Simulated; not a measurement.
# A field across MgTe (10-10), 4 units

MgTe (10-10), 4 units in a weak electric field along the normal (LDA in the unnamed code), with the atoms held in place. The curve is the change of the local field over that of the applied one, averaged over planes and then over 3.9 Å along z; ticks mark the 10 atomic layers.

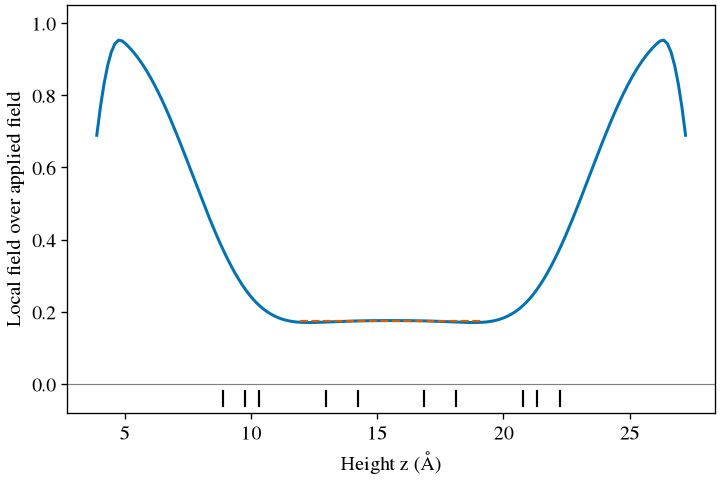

In the middle it averages 0.17 of the applied field (dashed), whose inverse, about 5.8, is a rough figure for the permittivity of the interior across the layers, from the electrons alone since the atoms are held. Whether such a sheet can be made isn't tested here.

Unless a measurement is named, the values are calculated.

Wall times in the study that this comes from, which may hold more runs than are used here (unnamed code, SCF, LDA, MgTe, 16 atoms, k-mesh 6×4×1, cutoff 420 eV): 2 runs, 75 s each, on 4 threads of Arm Neoverse V1, shared host.
